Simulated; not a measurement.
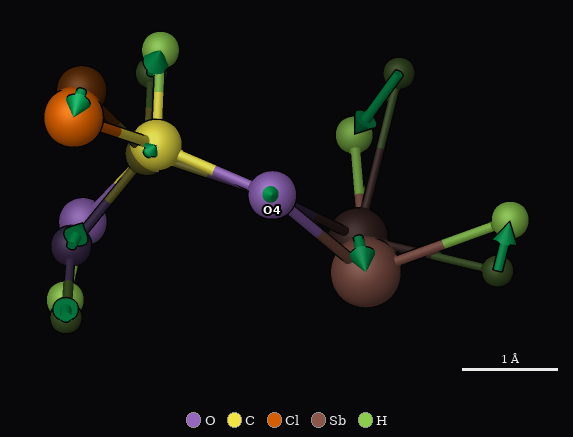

This is a relaxation of CH4ClO2Sb (coarse preliminary run). The starting structure is drawn faded, the final one solid; green arrows show the displacements, at their true length. The two geometries are superimposed by the best rigid fit.

Style: ball-and-stick. Shown at a tilt.

The start comes from a force field.

All numbers below come from an electronic-structure code, RKS PBE-D4/def2-SVP. Set-up: force threshold 0.03 eV/Å; at most 200 steps.

Which element moves most?

Hydrogen: up to 0.94 Å, against 0.48 Å for antimony.

What happened in the run?

The energy falls by 0.306 eV in 15 accepted moves (17 points after the start). Largest force component: 2.2 eV/Å at the start, 0.029 eV/Å at the end. The line search rejected the trial steps at points 3, 7 of the run, counted from 0. The largest move after the best rigid fit is that of an H atom, 0.94 Å. Largest moves by element: H 0.94 Å, Sb 0.48 Å, O 0.40 Å, Cl 0.37 Å, C 0.17 Å. Some distances before and after: O–Sb 3.206 → 3.065 Å, C–Cl 1.762 → 1.845 Å, C–O 1.335 → 1.394 Å, H–Sb 1.796 → 1.746 Å. Among the angles between lasting bonds that change: O–C–H 108.5° → 114.4°, O–Sb–H 89.2° → 94.5°, C–O–H 111.5° → 106.6°. Among other motions, groups turn about O–Sb by about 30°, C–O by about 25°. Cost: 24 s on 4 threads of Arm Neoverse V1 (shared host).
